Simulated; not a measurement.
# Where in k electrons pass: twin(10-11) boundary in hcp Co with Ta (substitutional)

Electrons pass twin(10-11) boundary in hcp Co with Ta (substitutional) along the stacking direction (PBE). Each point is one wave vector in the plane, which is kept on the way through; each spin is counted by itself, at the Fermi level. The mesh has 26 × 26 points. Spin–orbit coupling is left out. The cell repeats in the plane, so there is one such atom to every 12 Å².

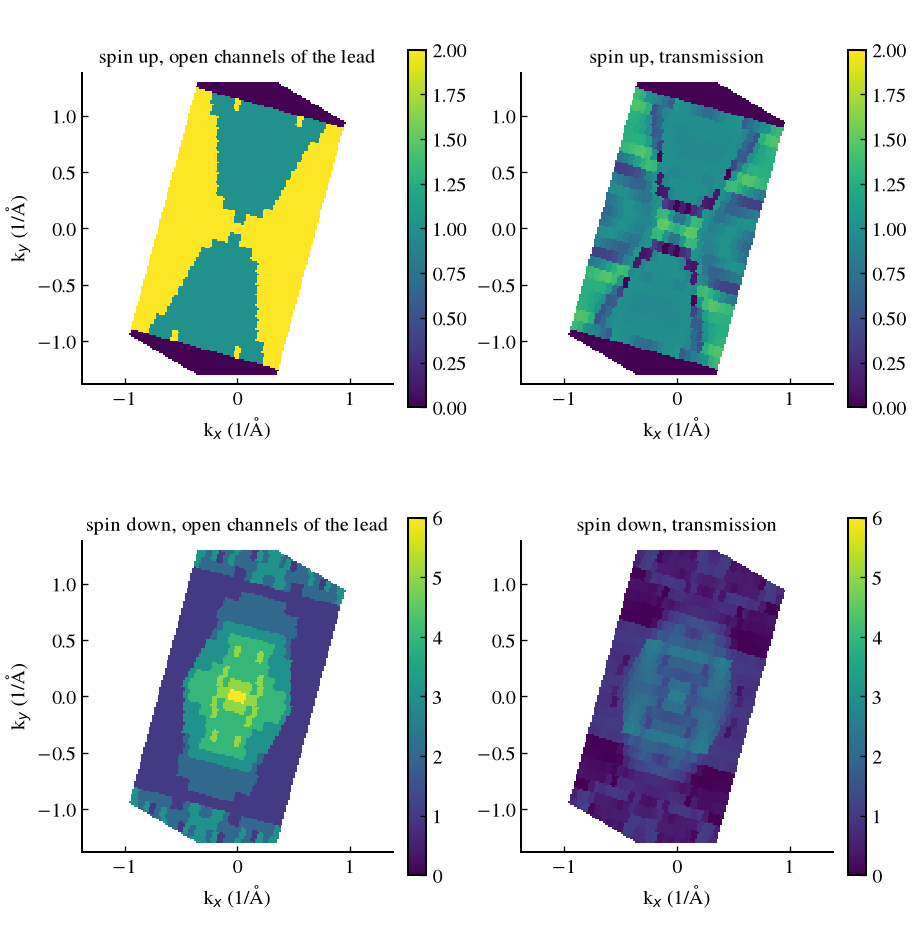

Averaged over the zone for spin up the lead offers 1.36 channels a cell and 0.82 passes, 60 %. Over 12 % of the zone the lead has no channel at this energy, so nothing can pass there. Averaged over the zone for spin down the lead offers 2.15 channels a cell and 0.97 passes, 45 %.

Unless a measurement is named, the values are calculated.

Cost of the run (SCF and transmission, PBE, spin-polarised, TaCo45, 46 atoms, k-mesh 10×10×1, cutoff 420 eV): 83 min of wall time on 4 threads of Arm Neoverse V1, shared host.
